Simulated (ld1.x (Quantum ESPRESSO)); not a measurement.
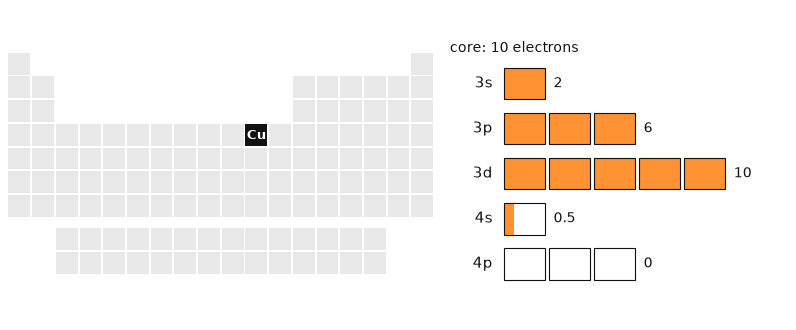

Left, the place of copper in the periodic table; right, the valence shells of the reference configuration: a box for each of the 2l + 1 orbitals, shaded by the share of the shell that is filled, with the electron count at the right.

Run report: Cu, pseudopotential generation (part 1 of 2)

Copper (Cu, Z = 29), core [Ne], reference valence 3s2 3p6 3d10 4s0.5 4p0 (an ion of charge +0.5), valence charge 19. Computed at this level: TM potential, PBE, fully relativistic, made with ld1.x (Quantum ESPRESSO) 7.5.

### Input
```
 &input
   title='Cu', zed=29., rel=2, dft='PBE', iswitch=3,
   config='[Ar] 3d10 4s0.5 4p0', rel_dist='average',
   nld=5, rlderiv=1.60, eminld=-11.0, emaxld=5.0, deld=0.04
 /
 &inputp
   pseudotype=2, tm=.true., lloc=2,
   nlcc=.true., new_core_ps=.true.,
   file_pseudopw='Cu.UPF', file_wfcaegen='ae.wfc', file_wfcncgen='nc.wfc', file_beta='beta', file_chi='chi'
 /
3
3S  1  0   2.00   0.00  1.10  1.10  0.0
3P  2  1   6.00   0.00  0.85  0.85  0.0
3D  3  2  10.00   0.00  1.48  1.48  0.0
 &test
   configts(1)='3s2 3p6 3d10 4s0.5 4p0'
 /
```

### Input of the test run
```
 &input
   title='Cu', zed=29., rel=2, dft='PBE', iswitch=2,
   config='[Ar] 3d10 4s0.5 4p0', rel_dist='average'
 /
 &test
   file_pseudo='Cu.UPF', nconf=8,
   configts(1)='3s2 3p6 3d10 4s0.5 4p0',
   configts(2)='3s2 3p6 3d10 4s1 4p0',
   configts(3)='3s2 3p6 3d10 4s0 4p0',
   configts(4)='3s2 3p6 3d9 4s0 4p0',
   configts(5)='3s2 3p6 3d9 4s1 4p0',
   configts(6)='3s2 3p6 3d10 4s0 4p1',
   configts(7)='3s2 3p6 3d9 4s1 4p1',
   configts(8)='3s1 3p6 3d10 4s1 4p0'
 /
```

Launched with:
```bash
ld1.x < Cu.in > Cu.out
```

### Log
```
     Program LD1 v.7.5
     --------------------------- All-electron run ----------------------------

     Cu
     dirac relativistic calculation

     atomic number is 29.00
     dft =PBE   lsd =0 sic =0 latt =0  beta=0.20 tr2=1.0E-14
     Exchange-correlation= PBE
                           (   1   4   3   4   0   0   0)
     mesh =1199 r(mesh) = 100.25372 a.u. xmin = -7.00 dx = 0.01250
     1 Ry =  13.60569312 eV, c = 137.03599908

     n l j   nl                  e(Ry)          e(Ha)          e(eV)
     Spin orbit split results
     1 0 0.5 1S 1( 2.00)      -650.6837      -325.3418     -8853.0023
     2 0 0.5 2S 1( 2.00)       -78.3552       -39.1776     -1066.0773
     2 1 0.5 2P 1( 2.00)       -68.6751       -34.3375      -934.3718
     2 1 1.5 2P 1( 4.00)       -67.1685       -33.5843      -913.8744
     3 0 0.5 3S 1( 2.00)        -8.7282        -4.3641      -118.7528
     3 1 0.5 3P 1( 2.00)        -5.7295        -2.8647       -77.9537
     3 1 1.5 3P 1( 4.00)        -5.5401        -2.7701       -75.3774
     3 2 1.5 3D 1( 4.00)        -0.6831        -0.3416        -9.2945
     3 2 2.5 3D 1( 6.00)        -0.6632        -0.3316        -9.0232
     4 0 0.5 4S 1( 0.50)        -0.5951        -0.2976        -8.0973
     4 1 0.5 4P 1( 0.00)        -0.2544        -0.1272        -3.4618
     4 1 1.5 4P 1( 0.00)        -0.2498        -0.1249        -3.3992
     Averaged results
     1 0     1S 1( 2.00)      -650.6837      -325.3418     -8853.0023
     2 0     2S 1( 2.00)       -78.3552       -39.1776     -1066.0773
     2 1     2P 1( 6.00)       -67.6707       -33.8354      -920.7069
     3 0     3S 1( 2.00)        -8.7282        -4.3641      -118.7528
     3 1     3P 1( 6.00)        -5.6033        -2.8016       -76.2362
     3 2     3D 1(10.00)        -0.6712        -0.3356        -9.1317
     4 0     4S 1( 0.50)        -0.5951        -0.2976        -8.0973
     4 1     4P 1( 0.00)        -0.2514        -0.1257        -3.4201

     final scf error:  6.9E-15 reached in  25 iterations

     Etot =   -3309.574473 Ry,   -1654.787237 Ha,  -45029.054654 eV

     Ekin =    3366.945353 Ry,    1683.472677 Ha,   45809.625240 eV
     Encl =   -7969.287229 Ry,   -3984.643614 Ha, -108427.676444 eV
     Eh   =    1427.799810 Ry,     713.899905 Ha,   19426.206057 eV
     Exc  =    -135.032408 Ry,     -67.516204 Ha,   -1837.209508 eV

     normalization and overlap integrals

     s(1S/1S) =  1.000000  <r> =   0.0521  <r2> =    0.0037  r(max) =   0.0341
     s(2S/2S) =  1.000000  <r> =   0.2350  <r2> =    0.0652  r(max) =   0.1960
     s(2P/2P) =  1.000000  <r> =   0.2041  <r2> =    0.0512  r(max) =   0.1565
     s(2P/2P) =  1.000000  <r> =   0.2074  <r2> =    0.0528  r(max) =   0.1585
     s(3S/3S) =  1.000000  <r> =   0.7122  <r2> =    0.5869  r(max) =   0.6112
     s(3P/3P) =  1.000000  <r> =   0.7427  <r2> =    0.6533  r(max) =   0.6112
     s(3P/3P) =  1.000000  <r> =   0.7535  <r2> =    0.6725  r(max) =   0.6189
     s(3D/3D) =  1.000000  <r> =   1.0242  <r2> =    1.4730  r(max) =   0.6036
     s(3D/3D) =  1.000000  <r> =   1.0355  <r2> =    1.5097  r(max) =   0.6036
     s(4S/4S) =  1.000000  <r> =   2.7471  <r2> =    8.8051  r(max) =   2.1874
     s(4P/4P) =  1.000000  <r> =   3.9462  <r2> =   18.4863  r(max) =   3.0655
     s(4P/4P) =  1.000000  <r> =   3.9979  <r2> =   18.9574  r(max) =   3.1040

     ------------------------ End of All-electron run ------------------------

     --------------------- Generating NC pseudopotential ---------------------

      Generating local pot.: lloc=2, j= 1.50, matching radius rcloc =   1.4800

      Generating local pot.: lloc=2, j= 2.50, matching radius rcloc =   1.4800

      Computing core charge for nlcc:

       r > 0.33 : true rho core
      Core charge pseudized with two Bessel functions
      Integrated core pseudo-charge :   8.02

     Fully relativistic calculation: |psi|^2

     Wfc 3S LC norm =  0.99954531 SC norm =  0.00045427 missing  0.00000042

     Wfc 3P LC norm =  0.99959337 SC norm =  0.00040633 missing  0.00000030

     Wfc 3P LC norm =  0.99960264 SC norm =  0.00039616 missing  0.00000120

      Wfc   3S  rcut= 1.114  Using Troullier-Martins method

      Wfc   3P  rcut= 0.846  Using Troullier-Martins method

      Wfc   3P  rcut= 0.846  Using Troullier-Martins method

     ------------------- End of pseudopotential generation -------------------

     --------------------------- All-electron run ----------------------------

     Cu
     dirac relativistic calculation

     atomic number is 29.00
     dft =PBE   lsd =0 sic =0 latt =0  beta=0.20 tr2=1.0E-14
     Exchange-correlation= PBE
                           (   1   4   3   4   0   0   0)
     mesh =1199 r(mesh) = 100.25372 a.u. xmin = -7.00 dx = 0.01250
     1 Ry =  13.60569312 eV, c = 137.03599908

     n l j   nl                  e(Ry)          e(Ha)          e(eV)
     Spin orbit split results
     1 0 0.5 1S 1( 2.00)      -650.6837      -325.3418     -8853.0023
     2 0 0.5 2S 1( 2.00)       -78.3552       -39.1776     -1066.0773
     2 1 0.5 2P 1( 2.00)       -68.6751       -34.3375      -934.3718
     2 1 1.5 2P 1( 4.00)       -67.1685       -33.5843      -913.8744
     3 0 0.5 3S 1( 2.00)        -8.7282        -4.3641      -118.7528
     3 1 0.5 3P 1( 2.00)        -5.7295        -2.8647       -77.9537
     3 1 1.5 3P 1( 4.00)        -5.5401        -2.7701       -75.3774
     3 2 1.5 3D 1( 4.00)        -0.6831        -0.3416        -9.2945
     3 2 2.5 3D 1( 6.00)        -0.6632        -0.3316        -9.0232
     4 0 0.5 4S 1( 0.50)        -0.5951        -0.2976        -8.0973
     4 1 0.5 4P 1( 0.00)        -0.2544        -0.1272        -3.4618
     4 1 1.5 4P 1( 0.00)        -0.2498        -0.1249        -3.3992
     Averaged results
     1 0     1S 1( 2.00)      -650.6837      -325.3418     -8853.0023
     2 0     2S 1( 2.00)       -78.3552       -39.1776     -1066.0773
     2 1     2P 1( 6.00)       -67.6707       -33.8354      -920.7069
     3 0     3S 1( 2.00)        -8.7282        -4.3641      -118.7528
     3 1     3P 1( 6.00)        -5.6033        -2.8016       -76.2362
     3 2     3D 1(10.00)        -0.6712        -0.3356        -9.1317
     4 0     4S 1( 0.50)        -0.5951        -0.2976        -8.0973
     4 1     4P 1( 0.00)        -0.2514        -0.1257        -3.4201

     final scf error:  6.9E-15 reached in  25 iterations

     Etot =   -3309.574473 Ry,   -1654.787237 Ha,  -45029.054654 eV

     Ekin =    3366.945353 Ry,    1683.472677 Ha,   45809.625240 eV
     Encl =   -7969.287229 Ry,   -3984.643614 Ha, -108427.676444 eV
     Eh   =    1427.799810 Ry,     713.899905 Ha,   19426.206057 eV
     Exc  =    -135.032408 Ry,     -67.516204 Ha,   -1837.209508 eV

     normalization and overlap integrals

     s(1S/1S) =  1.000000  <r> =   0.0521  <r2> =    0.0037  r(max) =   0.0341
     s(2S/2S) =  1.000000  <r> =   0.2350  <r2> =    0.0652  r(max) =   0.1960
     s(2P/2P) =  1.000000  <r> =   0.2041  <r2> =    0.0512  r(max) =   0.1565
     s(2P/2P) =  1.000000  <r> =   0.2074  <r2> =    0.0528  r(max) =   0.1585
     s(3S/3S) =  1.000000  <r> =   0.7122  <r2> =    0.5869  r(max) =   0.6112
     s(3P/3P) =  1.000000  <r> =   0.7427  <r2> =    0.6533  r(max) =   0.6112
     s(3P/3P) =  1.000000  <r> =   0.7535  <r2> =    0.6725  r(max) =   0.6189
     s(3D/3D) =  1.000000  <r> =   1.0242  <r2> =    1.4730  r(max) =   0.6036
     s(3D/3D) =  1.000000  <r> =   1.0355  <r2> =    1.5097  r(max) =   0.6036
     s(4S/4S) =  1.000000  <r> =   2.7471  <r2> =    8.8051  r(max) =   2.1874
     s(4P/4P) =  1.000000  <r> =   3.9462  <r2> =   18.4863  r(max) =   3.0655
     s(4P/4P) =  1.000000  <r> =   3.9979  <r2> =   18.9574  r(max) =   3.1040

     ------------------------ End of All-electron run ------------------------

     Computing logarithmic derivative in   1.59038

       Warning: n=1, l=0 expected 0 nodes, found 1
       Setting wfc to zero for this iteration
       (This warning will only be printed once per wavefunction)

       Warning: n=2, l=1 expected 0 nodes, found 1
       Setting wfc to zero for this iteration
       (This warning will only be printed once per wavefunction)

     Computing logarithmic derivative in   1.59038
     Computing the partial wave expansion
     R is outside the sphere for l=    0 j= 0.50
     R is outside the sphere for l=    1 j= 0.50
     R is outside the sphere for l=    1 j= 1.50
       no projector for channel:   2
       no projector for channel:   2

     ---------------------- Testing the pseudopotential ----------------------

     Cu
     dirac relativistic calculation

     atomic number is 29.00   valence charge is 19.00
     dft =PBE   lsd =0 sic =0 latt =0  beta=0.20 tr2=1.0E-14
     mesh =1199 r(mesh) = 100.25372 xmin = -7.00 dx = 0.01250

     n l  j  nl             e AE (Ry)       e PS (Ry)    De AE-PS (Ry)
     1 0 0.5 3S   1( 2.00)       -8.72817       -8.72817       -0.00000
     2 1 0.5 3P   1( 2.00)       -5.72949       -5.72950        0.00001
     2 1 1.5 3P   1( 4.00)       -5.54014       -5.54034        0.00020
     3 2 1.5 3D   1( 4.00)       -0.68313       -0.67113       -0.01201  !
     3 2 2.5 3D   1( 6.00)       -0.66319       -0.67113        0.00793  !
     2 0 0.5 4S   1( 0.50)       -0.59514       -0.61334        0.01820  !
     3 1 0.5 4P   1( 0.00)       -0.25444       -0.24064       -0.01380  !
     3 1 1.5 4P   1( 0.00)       -0.24984       -0.23693       -0.01291  !

     eps = 4.0E-15  iter = 34

     Etot =   -3309.574473 Ry,   -1654.787237 Ha,  -45029.054654 eV
     Etotps =  -430.499523 Ry,    -215.249762 Ha,   -5857.244405 eV

     Ekin =     204.126664 Ry,     102.063332 Ha,    2777.284745 eV
     Encl =    -942.224669 Ry,    -471.112334 Ha,  -12819.619693 eV
     Ehrt =     337.630327 Ry,     168.815164 Ha,    4593.694620 eV
     Ecxc =     -84.928427 Ry,     -42.464214 Ha,   -1155.510118 eV
     (Ecc =     -45.236023 Ry,     -22.618012 Ha,    -615.467452 eV)
     Epseu=      54.896581 Ry,      27.448291 Ha,     746.906041 eV

     ---------------------- End of pseudopotential test ----------------------
```

### Output of the test run (extracts)
```
     ---------------------- Testing the pseudopotential ----------------------

     Cu
     dirac relativistic calculation

     atomic number is 29.00   valence charge is 19.00
     dft =PBE   lsd =0 sic =0 latt =0  beta=0.20 tr2=1.0E-14
     mesh =1199 r(mesh) = 100.25372 xmin = -7.00 dx = 0.01250

     n l  j  nl             e AE (Ry)       e PS (Ry)    De AE-PS (Ry)
     1 0 0.5 3S   1( 2.00)       -8.72817       -8.72817       -0.00000
     2 1 0.5 3P   1( 2.00)       -5.72949       -5.72950        0.00001
     2 1 1.5 3P   1( 4.00)       -5.54014       -5.54034        0.00020
     3 2 1.5 3D   1( 4.00)       -0.68313       -0.67113       -0.01201  !
     3 2 2.5 3D   1( 6.00)       -0.66319       -0.67113        0.00793  !
     2 0 0.5 4S   1( 0.50)       -0.59514       -0.61334        0.01820  !
     3 1 0.5 4P   1( 0.00)       -0.25444       -0.24064       -0.01380  !
     3 1 1.5 4P   1( 0.00)       -0.24984       -0.23693       -0.01291  !

     eps = 3.3E-15  iter = 33

     Etot =   -3309.574474 Ry,   -1654.787237 Ha,  -45029.054654 eV
     Etotps =  -430.499525 Ry,    -215.249762 Ha,   -5857.244425 eV

     Ekin =     204.126662 Ry,     102.063331 Ha,    2777.284719 eV
     Encl =    -942.224668 Ry,    -471.112334 Ha,  -12819.619682 eV
     Ehrt =     337.630327 Ry,     168.815164 Ha,    4593.694619 eV
     Ecxc =     -84.928427 Ry,     -42.464214 Ha,   -1155.510118 eV
     (Ecc =     -45.236023 Ry,     -22.618012 Ha,    -615.467452 eV)
     Epseu=      54.896581 Ry,      27.448291 Ha,     746.906037 eV

     ---------------------- End of pseudopotential test ----------------------

     ---------------------- Testing the pseudopotential ----------------------

     Cu
     dirac relativistic calculation

     atomic number is 29.00   valence charge is 19.00
     dft =PBE   lsd =0 sic =0 latt =0  beta=0.20 tr2=1.0E-14
     mesh =1199 r(mesh) = 100.25372 xmin = -7.00 dx = 0.01250

     n l  j  nl             e AE (Ry)       e PS (Ry)    De AE-PS (Ry)
     1 0 0.5 3S   1( 2.00)       -8.42828       -8.41504       -0.01324  !
     2 1 0.5 3P   1( 2.00)       -5.42864       -5.41713       -0.01151  !
     2 1 1.5 3P   1( 4.00)       -5.23897       -5.22788       -0.01109  !
     3 2 1.5 3D   1( 4.00)       -0.38235       -0.36049       -0.02186  !
     3 2 2.5 3D   1( 6.00)       -0.36251       -0.36049       -0.00202
     2 0 0.5 4S   1( 1.00)       -0.33881       -0.34594        0.00713  !
     3 1 0.5 4P   1( 0.00)       -0.05300       -0.03968       -0.01332  !
     3 1 1.5 4P   1( 0.00)       -0.05044       -0.03775       -0.01269  !

     eps = 7.1E-15  iter = 40

     Etot =   -3309.806908 Ry,   -1654.903454 Ha,  -45032.217090 eV
     Etotps =  -430.738177 Ry,    -215.369088 Ha,   -5860.491448 eV
     dEtot_ae =      -0.232435 Ry
     dEtot_ps =      -0.238652 Ry,   Delta E=       0.006217 Ry

     Ekin =     203.599158 Ry,     101.799579 Ha,    2770.107664 eV
     Encl =    -948.022932 Ry,    -474.011466 Ha,  -12898.509090 eV
     Ehrt =     343.463730 Ry,     171.731865 Ha,    4673.062109 eV
     Ecxc =     -85.117818 Ry,     -42.558909 Ha,   -1158.086908 eV
     (Ecc =     -45.236023 Ry,     -22.618012 Ha,    -615.467452 eV)
     Epseu=      55.339685 Ry,      27.669843 Ha,     752.934777 eV

     ---------------------- End of pseudopotential test ----------------------

     ---------------------- Testing the pseudopotential ----------------------

     Cu
     dirac relativistic calculation

     atomic number is 29.00   valence charge is 19.00
     dft =PBE   lsd =0 sic =0 latt =0  beta=0.20 tr2=1.0E-14
     mesh =1199 r(mesh) = 100.25372 xmin = -7.00 dx = 0.01250

     n l  j  nl             e AE (Ry)       e PS (Ry)    De AE-PS (Ry)
     1 0 0.5 3S   1( 2.00)       -9.06162       -9.08058        0.01896  !
     2 1 0.5 3P   1( 2.00)       -6.06391       -6.08035        0.01644  !
     2 1 1.5 3P   1( 4.00)       -5.87488       -5.89119        0.01630  !
     3 2 1.5 3D   1( 4.00)       -1.01595       -1.01753        0.00158
     3 2 2.5 3D   1( 6.00)       -0.99589       -1.01753        0.02164  !
     2 0 0.5 4S   1( 0.00)       -0.87403       -0.90660        0.03257  !
     3 1 0.5 4P   1( 0.00)       -0.48588       -0.47638       -0.00950  !
     3 1 1.5 4P   1( 0.00)       -0.47925       -0.47103       -0.00822  !

     eps = 1.0E-15  iter = 17

     Etot =   -3309.207997 Ry,   -1654.603998 Ha,  -45024.068481 eV
     Etotps =  -430.120556 Ry,    -215.060278 Ha,   -5852.088295 eV
     dEtot_ae =       0.366477 Ry
     dEtot_ps =       0.378969 Ry,   Delta E=      -0.012492 Ry

     Ekin =     204.719532 Ry,     102.359766 Ha,    2785.351124 eV
     Encl =    -935.691628 Ry,    -467.845814 Ha,  -12730.733144 eV
     Ehrt =     331.259882 Ry,     165.629941 Ha,    4507.020302 eV
     Ecxc =     -84.711038 Ry,     -42.355519 Ha,   -1152.552384 eV
     (Ecc =     -45.236023 Ry,     -22.618012 Ha,    -615.467452 eV)
     Epseu=      54.302695 Ry,      27.151348 Ha,     738.825806 eV

     ---------------------- End of pseudopotential test ----------------------

     ---------------------- Testing the pseudopotential ----------------------

     Cu
     dirac relativistic calculation

     atomic number is 29.00   valence charge is 19.00
     dft =PBE   lsd =0 sic =0 latt =0  beta=0.20 tr2=1.0E-14
     mesh =1199 r(mesh) = 100.25372 xmin = -7.00 dx = 0.01250

     n l  j  nl             e AE (Ry)       e PS (Ry)    De AE-PS (Ry)
     1 0 0.5 3S   1( 2.00)      -10.30828      -10.35037        0.04209  !
     2 1 0.5 3P   1( 2.00)       -7.30182       -7.34092        0.03910  !
     2 1 1.5 3P   1( 4.00)       -7.11059       -7.14942        0.03883  !
     3 2 1.5 3D   1( 3.60)       -2.19072       -2.20661        0.01589  !
     3 2 2.5 3D   1( 5.40)       -2.16867       -2.20661        0.03794  !
     2 0 0.5 4S   1( 0.00)       -1.64228       -1.72386        0.08158  !
     3 1 0.5 4P   1( 0.00)       -1.13644       -1.11547       -0.02097  !
     3 1 1.5 4P   1( 0.00)       -1.12402       -1.10523       -0.01879  !

     eps = 7.9E-15  iter = 22

     Etot =   -3307.640043 Ry,   -1653.820021 Ha,  -45002.735383 eV
     Etotps =  -428.531284 Ry,    -214.265642 Ha,   -5830.465141 eV
     dEtot_ae =       1.934431 Ry
     dEtot_ps =       1.968241 Ry,   Delta E=      -0.033810 Ry

     Ekin =     201.431564 Ry,     100.715782 Ha,    2740.616051 eV
     Encl =    -910.766198 Ry,    -455.383099 Ha,  -12391.605396 eV
     Ehrt =     309.557792 Ry,     154.778896 Ha,    4211.748326 eV
     Ecxc =     -83.603380 Ry,     -41.801690 Ha,   -1137.481928 eV
     (Ecc =     -45.236023 Ry,     -22.618012 Ha,    -615.467452 eV)
     Epseu=      54.848937 Ry,      27.424469 Ha,     746.257805 eV

     ---------------------- End of pseudopotential test ----------------------

     ---------------------- Testing the pseudopotential ----------------------

     Cu
     dirac relativistic calculation

     atomic number is 29.00   valence charge is 19.00
     dft =PBE   lsd =0 sic =0 latt =0  beta=0.20 tr2=1.0E-14
     mesh =1199 r(mesh) = 100.25372 xmin = -7.00 dx = 0.01250

     n l  j  nl             e AE (Ry)       e PS (Ry)    De AE-PS (Ry)
     1 0 0.5 3S   1( 2.00)       -9.50735       -9.48248       -0.02487  !
     2 1 0.5 3P   1( 2.00)       -6.50044       -6.48052       -0.01991  !
     2 1 1.5 3P   1( 4.00)       -6.30890       -6.28976       -0.01915  !
     3 2 1.5 3D   1( 3.60)       -1.39893       -1.36723       -0.03170  !
     3 2 2.5 3D   1( 5.40)       -1.37715       -1.36723       -0.00992  !
     2 0 0.5 4S   1( 1.00)       -0.99911       -1.02981        0.03070  !
     3 1 0.5 4P   1( 0.00)       -0.57037       -0.53958       -0.03079  !
     3 1 1.5 4P   1( 0.00)       -0.56215       -0.53293       -0.02923  !

     eps = 8.7E-15  iter = 23

     Etot =   -3308.955862 Ry,   -1654.477931 Ha,  -45020.638022 eV
     Etotps =  -429.900039 Ry,    -214.950020 Ha,   -5849.088008 eV
     dEtot_ae =       0.618611 Ry
     dEtot_ps =       0.599486 Ry,   Delta E=       0.019125 Ry

     Ekin =     200.698089 Ry,     100.349044 Ha,    2730.636609 eV
     Encl =    -927.146825 Ry,    -463.573413 Ha,  -12614.475186 eV
     Ehrt =     324.430880 Ry,     162.215440 Ha,    4414.106992 eV
     Ecxc =     -84.232336 Ry,     -42.116168 Ha,   -1146.039308 eV
     (Ecc =     -45.236023 Ry,     -22.618012 Ha,    -615.467452 eV)
     Epseu=      56.350153 Ry,      28.175076 Ha,     766.682885 eV

     ---------------------- End of pseudopotential test ----------------------
```

(Continued in part 2.) Outcome of the run: generated; no spin-orbit splitting in 3d; the pseudo-atom misses its reference levels by up to 0.25 eV (4s, which has no pseudo-wave of its own); ld1.x warns of wrong node counts.

Time and hardware: the calculation behind this needed 2.2 s on one thread (processor not recorded).
